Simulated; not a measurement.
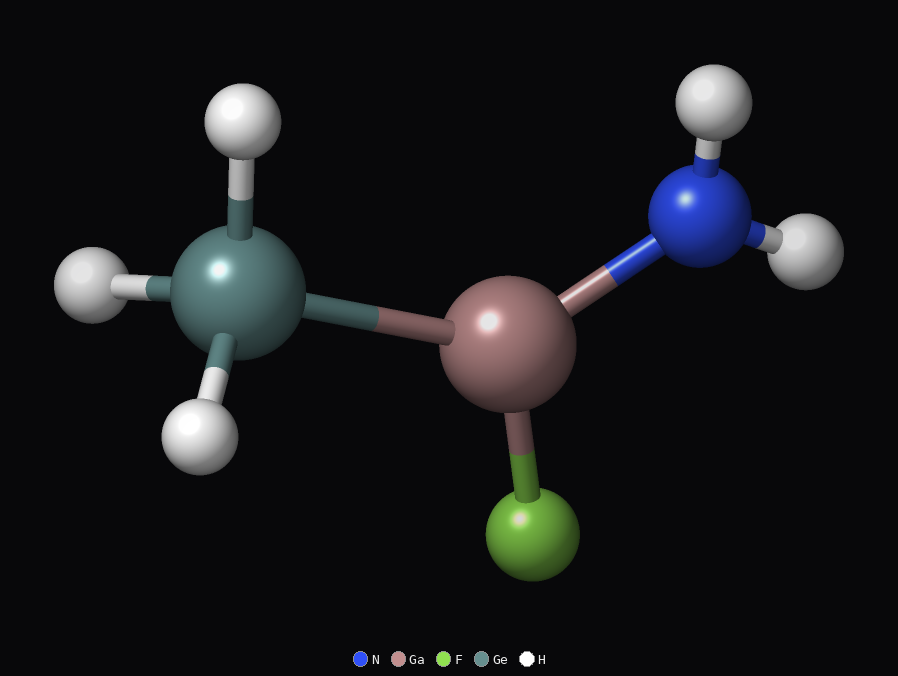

Starting geometry of the run.

The calculation was set up as follows.

```yaml
crystal:
  periodic: [false, false, false]
  atoms:
    - {symbol: N, position_ang: [0.548807, 1.933127, -0.617231]}
    - {symbol: Ga, position_ang: [0.714576, 0.162071, -0.312195]}
    - {symbol: F, position_ang: [2.302922, -0.426286, -0.809840]}
    - {symbol: Ge, position_ang: [-0.862881, -1.407380, 0.631595]}
    - {symbol: H, position_ang: [-0.272467, 2.473160, -0.408287]}
    - {symbol: H, position_ang: [1.286264, 2.486911, -1.019734]}
    - {symbol: H, position_ang: [-1.177334, -2.516450, -0.383270]}
    - {symbol: H, position_ang: [-0.276519, -2.052436, 1.896040]}
    - {symbol: H, position_ang: [-2.174970, -0.699017, 1.005821]}
basis:
  gaussian: {orbitals: "6-31G*"}
magnetization: {spin_polarized: true, initial_magnetization: 0}
hamiltonian: {xc: {name: r2SCAN}, dispersion: rvv10}
md: {timestep: 0.5 fs, n_steps: 20, ensemble: nvt_nose_hoover, temperature: 1500, initial_velocities: maxwell_boltzmann, seed: 807}
```

It was started with:

```sh
dft run in.yaml --threads 4 --pin off --events-out ev --progress --plain --max-ram 10444MiB
```

What the program printed (its end):

```
mean field -113164.26692091 eV, -4158.7101038483 hartree, gradient 1.6e-5 eV, S^2 0.000000; 1 other end points of the search recorded, 0 dependent functions left out
the calculation of the forces begins
reference -113164.26694673 eV, -4158.7101047972 hartree; 42, 42 occupied and 68, 68 virtual orbitals, 1287 factors
md step    20: t =    10.00 fs  T =   910.7 K  F+E_penalty+E_count = -113164.26692091 eV  E_kin = 0.824040 eV  conserved = -113163.44561754 eV  (33 SCF iters)
Total energy: -113164.26694673 eV, -4158.7101047972 hartree
Atom 0 at     0.543597     1.878786    -0.629438 Å, force     0.036411     2.512000    -0.060402 eV/Å
Atom 1 at     0.690162     0.164185    -0.327649 Å, force     2.467281    -2.246181    -0.000274 eV/Å
Atom 2 at     2.383522    -0.435636    -0.804486 Å, force    -1.686848     0.435523     0.388485 eV/Å
Atom 3 at    -0.862104    -1.398498     0.643323 Å, force    -0.805814     0.224439    -1.790525 eV/Å
Atom 4 at    -0.163983     2.256119    -0.023767 Å, force    -0.701874     0.368024     0.121668 eV/Å
Atom 5 at     1.253617     2.619229    -0.703899 Å, force    -0.012610    -0.864066    -0.255406 eV/Å
Atom 6 at    -1.071495    -2.338674    -0.698326 Å, force     0.026247     0.461384     1.465788 eV/Å
Atom 7 at    -0.206609    -2.043545     1.848838 Å, force    -0.072684    -0.346382     0.180563 eV/Å
Atom 8 at    -2.240586    -0.655881     0.960355 Å, force     0.749891    -0.544741    -0.049898 eV/Å
Dipole moment:    -0.532253     0.278542     0.398241 e Å
```

Self-consistency was reached.

The run behind this (9 atoms in its input) took 1.8 min on 4 threads of Arm Neoverse V2. The host was shared, so the time is rough. The program was a development build.
